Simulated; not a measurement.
Consider CH₆BGeNS.

The calculation's input:

```
crystal:
  periodic: [false, false, false]
  atoms:
    - {symbol: B, position_ang: [-0.391880, -0.081694, 1.212095]}
    - {symbol: C, position_ang: [0.964429, 0.540983, 1.017843]}
    - {symbol: N, position_ang: [2.004062, 1.025607, 0.830205]}
    - {symbol: Ge, position_ang: [-0.691091, -0.962265, -0.661373]}
    - {symbol: S, position_ang: [-0.153424, 0.435221, -2.343514]}
    - {symbol: H, position_ang: [-0.359849, -0.944615, 2.051421]}
    - {symbol: H, position_ang: [-1.214181, 0.785573, 1.365427]}
    - {symbol: H, position_ang: [2.793528, 1.288596, 0.277862]}
    - {symbol: H, position_ang: [-2.156872, -1.405128, -0.845040]}
    - {symbol: H, position_ang: [0.225376, -2.166252, -0.963580]}
    - {symbol: H, position_ang: [-0.954699, 1.426975, -1.920747]}
basis:
  gaussian: {orbitals: def2-TZVPP}
hamiltonian: {xc: pbe0, dispersion: d4}
output: {orbitals: {seedname: orbitals}}
```

Launched as:

```sh
dft run in.yaml --threads 4 --pin off --events-out ev --progress --plain --max-ram 10444MiB
```

Geometry: PBE0-D4/def2-TZVP.

These are results of RKS PBE0-D4/def2-TZVPP, not measurements.

What can the converged electron density and electron localisation function tell about the bonding?

Answer. C–N (1.16 Å): ρ is about 3.5 e/Å³ halfway; the ELF peaks at about 0.85 between the atoms (a multiple bond).
C–B (1.51 Å): the density is about 1.5 e/Å³ at the midpoint; the ELF peaks at about 0.95 between the atoms, as expected for localised, covalent bonding.
Ge–B (2.09 Å): ρ is about 0.68 e/Å³ halfway; the ELF peaks at about 0.90 between the atoms (a shared electron pair).
N–H (1.00 Å): the density is about 3 e/Å³ at the midpoint; the ELF climbs to about 1 towards the hydrogen, as it does in any bond to H: a covalent bond by its length.

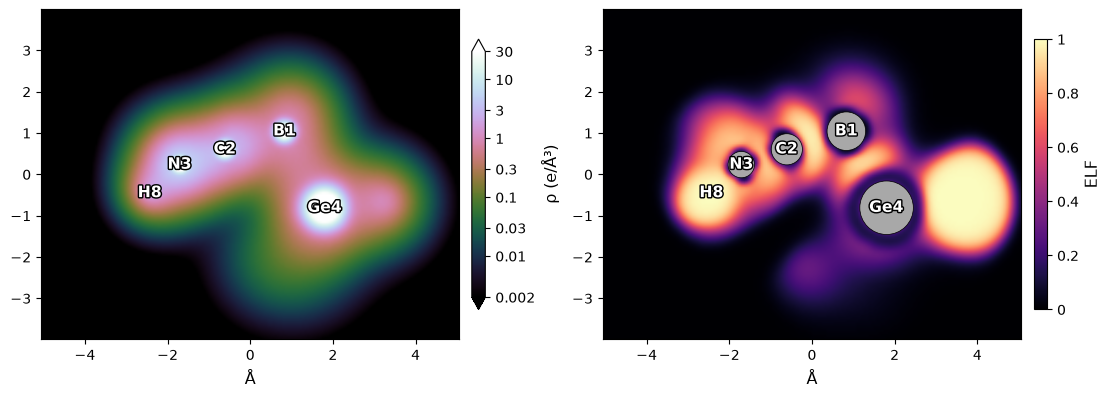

Computed electron density and electron localisation function on the plane of atoms C2, B1 and Ge4, in this order. Grey discs cover the atomic cores in the ELF map. 

The PBE0-D4/def2-TZVPP single point behind this (11 atoms in its input) took 4 s of wall time on 4 threads of Arm Neoverse V2. The host was shared, and the program was a development build.
